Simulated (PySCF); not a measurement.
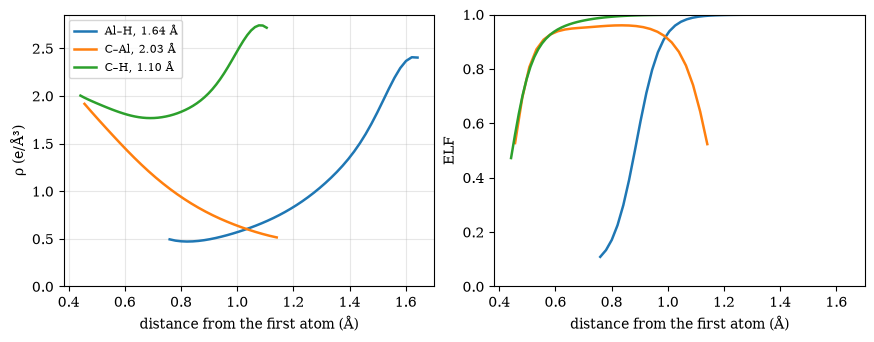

CH$_{5}$Al (SMILES [CH3][AlH2-]) (charge −1, doublet). Total electron density and electron localisation function along straight lines between neighbouring atoms. The curves leave out the atomic cores.

Geometry: PBE0-D3(BJ)/ma-def2-SVP.

All numbers below come from DFT single point, gas phase, functional B3LYP (PySCF 2.14.0, density-fitted response routines).

The calculation's input:

```
{"job": {"kind": "sp", "xc": "B3LYP", "basis": "ma-def2-TZVP", "d3": "d3bj", "grid": 2}, "charge": -1, "multiplicity": 2}
C     -0.111491     0.029247    -0.884253
Al    -0.260255    -0.124219     1.131920
H      0.890450     0.396181    -1.179967
H     -0.264533    -0.946118    -1.379716
H     -0.855623     0.731099    -1.301364
H     -0.109971     1.329880     1.879238
H      0.792473    -1.229187     1.737156
```

Run with:

```sh
OMP_NUM_THREADS=1 python redox_run.py task.json out
```

What can be read from the curves?

Answer. Al–H (1.64 Å): ρ at the midpoint is about 0.47 e/Å³; the ELF climbs to about 1 towards the hydrogen.
C–Al (2.03 Å): the density is about 0.62 e/Å³ at the midpoint; the ELF peaks at about 0.95 between the atoms; a shared but strongly polarised pair.
C–H (1.10 Å): ρ at the midpoint is about 1.9 e/Å³; the ELF climbs to about 1 towards the hydrogen: a covalent bond by its length.

Run time: the PySCF run behind this (7 atoms in its input) needed 4.1 s on one thread of Intel Xeon at 2.8 GHz, with a peak memory of 0.44 GiB. The host was shared, so the time is rough.
